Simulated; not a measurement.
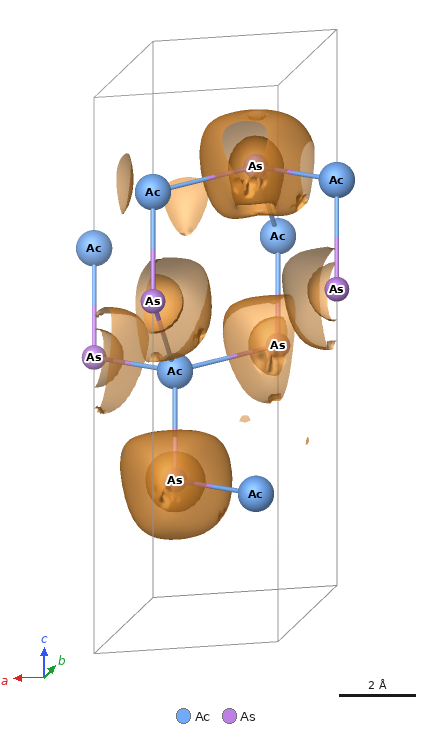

AcAs (slab). Isosurface of the electron localisation function at 0.65 (orange), seen at an oblique angle. Core shells and regions of very low density are left out. Sticks mark near contacts.

Built by placing these elements on a known structure type; not relaxed (largest force 0.7 eV/Å).

The calculation used DFT PBE, scalar-relativistic, plane waves, PAW.

In a PAW calculation such maps are meaningful between the atoms, not at the nuclei.

Input file:

```
crystal:
  lattice:
    - [4.986395793, 0.0, 0.0]
    - [-2.4931978965, 4.31834543, 0.0]
    - [0.0, 0.0, 24.1605940113]
  atoms:
    - { symbol: Ac, position: [0.3333333333, 0.6666666667, 0.3104228313] }
    - { symbol: As, position: [0.6666666667, 0.3333333333, 0.352551091] }
    - { symbol: Ac, position: [0.6666666667, 0.3333333333, 0.4789358701] }
    - { symbol: As, position: [0.0, 0.0, 0.5210641299] }
    - { symbol: Ac, position: [0.0, 0.0, 0.647448909] }
    - { symbol: As, position: [0.3333333333, 0.6666666667, 0.6895771687] }
basis:
  ecutwfc: 600
  ecutrho_ratio: 5
kpoints:
  mp_grid: { grid: [6, 6, 1] }
hamiltonian:
  xc: pbe
scf:
  occupations: { method: gaussian, width: 0.05 }
output:
  forces: true
  eigenvalues: true
  write_density: true
  write_potential: true
  elf: true
  volumetric_format: npy
efield:
  axis: 3
  dipole_correction: true
  ramp_width: 0.04
```

Run with:

```sh
dft run input.yaml --threads 2 --pin off --max-ram 4096MiB --backend cpu --events-out ev --progress --plain --runs-dir out
```

> Where are the electrons localised?

The surface consists of three regions wrapped around As (the valence shell of each), counted in one cell of 6 atoms. Counts are for one cell; the picture repeats the cell along the surface. Along the contacts the grid gives the following. Ac–As (3.05 Å): the ELF is about 0.30 at the midpoint.

> Does the calculation make it a metal, or give it a gap?

It is gapless in this calculation (a metal or semimetal).

The PBE single point behind this (6 atoms in its input) needed 62 s of wall time on 2 threads of Arm Neoverse V1, with a peak memory of 1.9 GiB. The host was shared, and the program was a development build.
